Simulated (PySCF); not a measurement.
# Geometry relaxation, with input and output: BSi$_{4}$NH$_{10}$ (part 1 of 2)

System: BSi$_{4}$NH$_{10}$, multiplicity 3.
Method: PBE0-D3(BJ)/def2-SVP geometry optimisation, gas phase (PySCF 2.14.0).

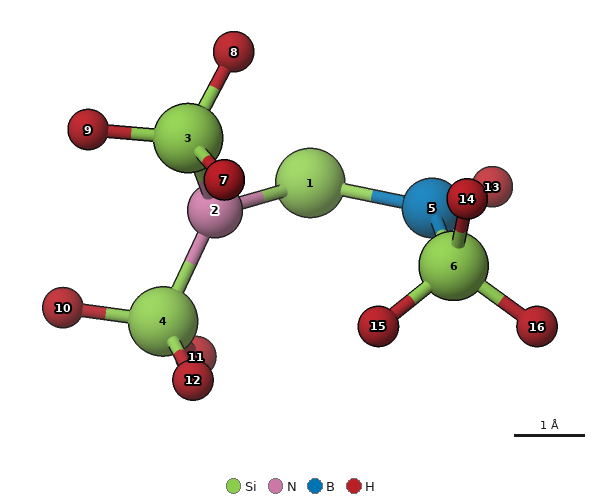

Fig. 1: The starting structure (ball-and-stick view, seen at a tilt; atoms are numbered from 1 in the order of the input). Bond lengths as drawn: B–H 1.19 Å, B–Si 1.86 to 1.95 Å, H–Si 1.43 to 1.49 Å and N–Si 1.74 to 1.77 Å.

### Input
```
{"job": {"xc": "PBE0", "basis": "def2-SVP", "d3": "d3bj", "grid": 2, "kind": "geom", "shake": 0.01}, "charge": 0, "multiplicity": 3}
Si    -1.622690     0.247495     0.772959
N     -0.730945     0.861984    -0.604553
Si    -0.642369    -0.095663    -2.055398
Si     0.352510     2.243017    -0.411228
B     -0.906698    -1.044219     1.908956
Si     0.881404    -1.729911     1.545854
H      0.668029    -0.797398    -2.104973
H     -1.721856    -1.033322    -1.954570
H     -0.780133     0.800641    -3.177929
H      0.115709     3.136982    -1.533269
H     -0.113797     2.857397     0.859308
H      1.722650     1.818085    -0.328073
H     -1.583234    -1.406198     2.814443
H      0.904578    -2.927418     0.677453
H      1.788939    -0.790543     0.871927
H      1.656449    -2.152244     2.741238
```

The first line tells a small driver script what to run in PySCF; the rest is the geometry in Å.

Hardware: 1 CPU thread, shared host.

Command:
```bash
OMP_NUM_THREADS=1 python <driver script> task.json out
```

### The program's output
```
step   0  E = -1242.51620463  max force = 0.027518
step   1  E = -1242.52663346  max force = 0.007286
step   2  E = -1242.52716773  max force = 0.001422
step   3  E = -1242.52724830  max force = 0.000818
step   4  E = -1242.52740150  max force = 0.002798
step   5  E = -1242.52761833  max force = 0.005895
step   6  E = -1242.52805865  max force = 0.008102
step   7  E = -1242.52843038  max force = 0.008266
step   8  E = -1242.52847466  max force = 0.001826
step   9  E = -1242.52913046  max force = 0.001848
step  10  E = -1242.52933617  max force = 0.000957
step  11  E = -1242.52938656  max force = 0.000594
step  12  E = -1242.52944811  max force = 0.000516
step  13  E = -1242.52953270  max force = 0.000988
step  14  E = -1242.52956155  max force = 0.000870
step  15  E = -1242.52958876  max force = 0.000341
step  16  E = -1242.52959892  max force = 0.000267
optimisation converged
```

### Trajectory as extended XYZ (Å, eV, eV/Å), 17 frames, from step=0 to step=16
```
16
Properties=species:S:1:pos:R:3:forces:R:3 step=0 energy=-33810.58808
Si   -1.6227    0.2475    0.7730   -0.4308   1.1160  -0.9968
N    -0.7309    0.8620   -0.6046    0.0768   0.0586   0.6360
Si   -0.6424   -0.0957   -2.0554    0.8153   0.0523   0.5109
Si    0.3525    2.2430   -0.4112   -1.4150  -0.2664   0.5691
B    -0.9067   -1.0442    1.9090   -0.0020  -0.5290   0.6426
Si    0.8814   -1.7299    1.5458    0.8050  -0.3843   0.1277
H     0.6680   -0.7974   -2.1050    0.1018  -0.1308  -0.1552
H    -1.7219   -1.0333   -1.9546   -0.8950  -0.8950  -0.1278
H    -0.7801    0.8006   -3.1779   -0.0897   0.4829  -0.9206
H     0.1157    3.1370   -1.5333    0.0714   0.5492  -0.5728
H    -0.1138    2.8574    0.8593    0.1767   0.2369   0.1515
H     1.7227    1.8181   -0.3281    1.0987  -0.2228   0.0314
H    -1.5832   -1.4062    2.8144   -0.2680  -0.1954   0.3811
H     0.9046   -2.9274    0.6774   -0.2279  -0.3534  -0.3087
H     1.7889   -0.7905    0.8719    0.2059   0.5308  -0.3424
H     1.6564   -2.1522    2.7412   -0.0231  -0.0497   0.3740
16
Properties=species:S:1:pos:R:3:forces:R:3 step=1 energy=-33810.87186
Si   -1.5631    0.2921    0.7081   -0.1091   0.2503  -0.2518
N    -0.5457    0.8052   -0.6201   -0.0393   0.1146  -0.0172
Si   -0.4743   -0.1759   -2.0853    0.1291   0.0266  -0.0756
Si    0.4664    2.2375   -0.4165    0.0895   0.0177  -0.0940
B    -0.9107   -1.0621    1.8944    0.0155  -0.2948   0.3747
Si    0.9260   -1.7770    1.5304   -0.0169   0.0003  -0.0803
H     0.8321   -0.8954   -2.1881   -0.0171   0.0159   0.0282
H    -1.5830   -1.1670   -2.0384   -0.0728  -0.0529   0.0636
H    -0.6348    0.6845   -3.2944    0.0020   0.0498   0.0046
H     0.2925    3.1806   -1.5632   -0.0688  -0.0172   0.0198
H     0.0906    2.9093    0.8644   -0.0609  -0.0496  -0.0264
H     1.9054    1.8541   -0.3611    0.0596  -0.0272   0.0181
H    -1.6305   -1.4385    2.7872    0.0056  -0.0155   0.0029
H     0.8199   -2.9768    0.6262    0.0432   0.0452   0.0487
H     1.7767   -0.7646    0.8202    0.0312  -0.0630   0.0311
H     1.6332   -2.1995    2.7838    0.0091  -0.0002  -0.0463
16
Properties=species:S:1:pos:R:3:forces:R:3 step=2 energy=-33810.88640
Si   -1.5400    0.3125    0.7175    0.0078   0.0731  -0.0698
N    -0.5308    0.8260   -0.6210   -0.0447   0.0018   0.0678
Si   -0.4430   -0.1685   -2.0748    0.0183  -0.0293  -0.0381
Si    0.4541    2.2785   -0.4477    0.0393   0.0172  -0.0279
B    -0.9071   -1.0643    1.9242    0.0114  -0.0708   0.0663
Si    0.9094   -1.8264    1.5304   -0.0350   0.0171  -0.0186
H     0.8764   -0.8621   -2.1675   -0.0018  -0.0007  -0.0014
H    -1.5378   -1.1798   -1.9964   -0.0026  -0.0088   0.0102
H    -0.6254    0.6833   -3.2884    0.0035   0.0104   0.0088
H     0.2333    3.1985   -1.6038   -0.0167  -0.0028   0.0047
H     0.0488    2.9448    0.8250   -0.0115   0.0051   0.0056
H     1.9061    1.9331   -0.3893   -0.0037  -0.0066   0.0026
H    -1.6272   -1.4256    2.8231   -0.0028   0.0080  -0.0139
H     0.7691   -3.0223    0.6322    0.0105  -0.0033  -0.0008
H     1.7915   -0.8487    0.8146    0.0144  -0.0042   0.0011
H     1.6233   -2.2725    2.7694    0.0135  -0.0062   0.0033
16
Properties=species:S:1:pos:R:3:forces:R:3 step=3 energy=-33810.88859
Si   -1.5275    0.3346    0.7347    0.0165   0.0285   0.0151
N    -0.5197    0.8397   -0.6062   -0.0192  -0.0188   0.0421
Si   -0.4144   -0.1808   -2.0422    0.0084  -0.0226  -0.0171
Si    0.4449    2.3092   -0.4602   -0.0079   0.0122  -0.0101
B    -0.9087   -1.0623    1.9348    0.0082  -0.0127  -0.0268
Si    0.8898   -1.8485    1.5036   -0.0112   0.0012   0.0129
H     0.9149   -0.8567   -2.1210   -0.0014   0.0000  -0.0053
H    -1.4950   -1.2067   -1.9433    0.0086   0.0038  -0.0009
H    -0.6071    0.6506   -3.2682   -0.0002   0.0005   0.0029
H     0.2060    3.2018   -1.6337    0.0016   0.0021   0.0001
H     0.0232    2.9927    0.7988    0.0043   0.0047  -0.0012
H     1.9017    1.9859   -0.3924   -0.0082  -0.0028  -0.0004
H    -1.6268   -1.4189    2.8364   -0.0045   0.0076  -0.0071
H     0.7208   -3.0320    0.5943    0.0012  -0.0040  -0.0069
H     1.7816   -0.8798    0.7871    0.0002   0.0036   0.0012
H     1.6172   -2.3220    2.7251    0.0036  -0.0033   0.0016
16
Properties=species:S:1:pos:R:3:forces:R:3 step=4 energy=-33810.89276
Si   -1.4833    0.3934    0.7856    0.0509  -0.0634   0.1277
N    -0.4929    0.8777   -0.5721    0.0264  -0.0396  -0.0129
Si   -0.3475   -0.1985   -1.9672   -0.0117  -0.0096   0.0269
Si    0.4128    2.3906   -0.5024   -0.0768   0.0052   0.0112
B    -0.8995   -1.0594    1.9499   -0.0140   0.0737  -0.1439
Si    0.8484   -1.9226    1.4591    0.0215  -0.0220   0.0346
H     1.0087   -0.8194   -2.0294    0.0018   0.0064  -0.0094
H    -1.3824   -1.2652   -1.8150    0.0179   0.0178  -0.0189
H    -0.5821    0.5809   -3.2198   -0.0056  -0.0121  -0.0056
H     0.1257    3.2129   -1.7152    0.0278   0.0084  -0.0076
H    -0.0364    3.1158    0.7239    0.0233   0.0032  -0.0060
H     1.8809    2.1266   -0.4260   -0.0061   0.0051  -0.0059
H    -1.6202   -1.4020    2.8535   -0.0102   0.0036   0.0175
H     0.6094   -3.0697    0.5191   -0.0104   0.0006  -0.0096
H     1.7808   -0.9833    0.7549   -0.0162   0.0168   0.0007
H     1.5782   -2.4709    2.6487   -0.0187   0.0057   0.0011
16
Properties=species:S:1:pos:R:3:forces:R:3 step=5 energy=-33810.89866
Si   -1.3302    0.5281    0.9285    0.1022  -0.2347   0.2655
N    -0.4082    0.9672   -0.4843    0.1088  -0.0866  -0.0845
Si   -0.1638   -0.2192   -1.7818   -0.0547   0.0257   0.0713
Si    0.3170    2.5724   -0.6205   -0.1674  -0.0064   0.0637
B    -0.8579   -1.0546    1.9905   -0.0644   0.2496  -0.3032
Si    0.7307   -2.1111    1.3595    0.0614  -0.1094   0.0735
H     1.2557   -0.6720   -1.8500    0.0052   0.0318  -0.0259
H    -1.0509   -1.3845   -1.4849    0.0222   0.0482  -0.0602
H    -0.5336    0.4194   -3.0805   -0.0136  -0.0311  -0.0184
H    -0.0987    3.2044   -1.9073    0.0581   0.0143  -0.0230
H    -0.1925    3.3825    0.5274    0.0486   0.0010  -0.0138
H     1.8060    2.4785   -0.5623   -0.0035   0.0212  -0.0207
H    -1.5807   -1.3489    2.9080   -0.0062  -0.0018   0.0523
H     0.3133   -3.1501    0.3571   -0.0139   0.0101   0.0063
H     1.7650   -1.2660    0.6774   -0.0393   0.0336   0.0070
H     1.4293   -2.8393    2.4705   -0.0437   0.0342   0.0100
16
Properties=species:S:1:pos:R:3:forces:R:3 step=6 energy=-33810.91065
Si   -1.1492    0.6125    1.0320    0.1179  -0.4166   0.2902
N    -0.3240    1.0281   -0.4415    0.1743  -0.0920  -0.1602
Si   -0.0257   -0.1798   -1.7159   -0.1247   0.0317   0.1781
Si    0.2184    2.6878   -0.7242   -0.1914  -0.0029   0.1241
B    -0.7806   -1.0456    2.0307   -0.0755   0.3777  -0.3557
Si    0.6453   -2.2940    1.3656    0.0557  -0.1332   0.0216
H     1.4269   -0.4729   -1.8743    0.0294   0.0433   0.0044
H    -0.7555   -1.4230   -1.3252    0.0142   0.0637  -0.0887
H    -0.5496    0.3787   -2.9983   -0.0035  -0.0492  -0.0283
H    -0.3338    3.1774   -2.0214    0.0674   0.0209  -0.0357
H    -0.3155    3.5231    0.3950    0.0626  -0.0025  -0.0241
H     1.7095    2.7454   -0.7476   -0.0007   0.0314  -0.0320
H    -1.5000   -1.2595    2.9721   -0.0160  -0.0065   0.0854
H     0.0939   -3.2734    0.3677   -0.0176   0.0111   0.0312
H     1.7720   -1.5883    0.6707   -0.0384   0.0563  -0.0280
H     1.2686   -3.1098    2.4620   -0.0537   0.0668   0.0176
16
Properties=species:S:1:pos:R:3:forces:R:3 step=7 energy=-33810.92076
Si   -0.8741    0.6661    1.1204    0.1028  -0.4250   0.2087
N    -0.1999    1.0753   -0.4257    0.1231   0.0077  -0.2506
Si    0.1533   -0.0858   -1.7329   -0.1304   0.0082   0.2448
Si    0.0653    2.7841   -0.8158   -0.1219   0.0186   0.1270
B    -0.6145   -1.0164    2.0868   -0.0811   0.3376  -0.2319
Si    0.5136   -2.5365    1.4266    0.1101  -0.0346  -0.0747
H     1.6129   -0.1433   -2.0305    0.0324   0.0229   0.0384
H    -0.3441   -1.4236   -1.3102   -0.0263  -0.0003  -0.0435
H    -0.5626    0.3924   -2.9537    0.0116  -0.0497  -0.0269
H    -0.6525    3.1248   -2.0793    0.0412   0.0139  -0.0285
H    -0.4832    3.5997    0.3094    0.0446  -0.0112  -0.0143
H     1.5237    3.0504   -0.9801    0.0132   0.0221  -0.0292
H    -1.2340   -1.0600    3.1205   -0.0280  -0.0206   0.0648
H    -0.2742   -3.5089    0.5959   -0.0375   0.0300   0.0073
H     1.6565   -2.0845    0.5636   -0.0167   0.0219  -0.0093
H     1.1146   -3.3273    2.5524   -0.0372   0.0587   0.0180
16
Properties=species:S:1:pos:R:3:forces:R:3 step=8 energy=-33810.92197
Si   -1.1065    0.5497    0.9873   -0.0046   0.0667  -0.0146
N    -0.3163    1.0077   -0.4960    0.0201   0.0627  -0.0377
Si   -0.0684   -0.1248   -1.8378    0.0914   0.0376   0.0306
Si    0.1961    2.6901   -0.7065   -0.0279  -0.0169  -0.0356
B    -0.7329   -1.0459    2.0025   -0.0333  -0.0309   0.0939
Si    0.6734   -2.3718    1.4744    0.0055   0.0273  -0.0761
H     1.3874   -0.3869   -2.0382   -0.0086  -0.0191   0.0036
H    -0.7898   -1.3892   -1.5338   -0.0201  -0.0505   0.0507
H    -0.6145    0.4859   -3.0873   -0.0089  -0.0011   0.0009
H    -0.3817    3.2488   -1.9653   -0.0072  -0.0056   0.0026
H    -0.2836    3.4722    0.4697   -0.0102  -0.0178   0.0177
H     1.6838    2.7742   -0.7916    0.0131  -0.0133   0.0056
H    -1.4158   -1.1730    2.9922   -0.0031  -0.0267  -0.0212
H     0.0967   -3.4682    0.6263   -0.0046  -0.0058  -0.0015
H     1.7788   -1.7454    0.6754   -0.0126  -0.0117  -0.0230
H     1.2939   -3.0168    2.6761    0.0110   0.0050   0.0043
```

Cost: the PBE0-D3(BJ)/def2-SVP geometry optimisation behind this (16 atoms in its input) took 8.8 min (wall time) on one thread of Arm Neoverse V1, with a peak memory of 0.83 GiB. The machine was shared, so the time is rough.
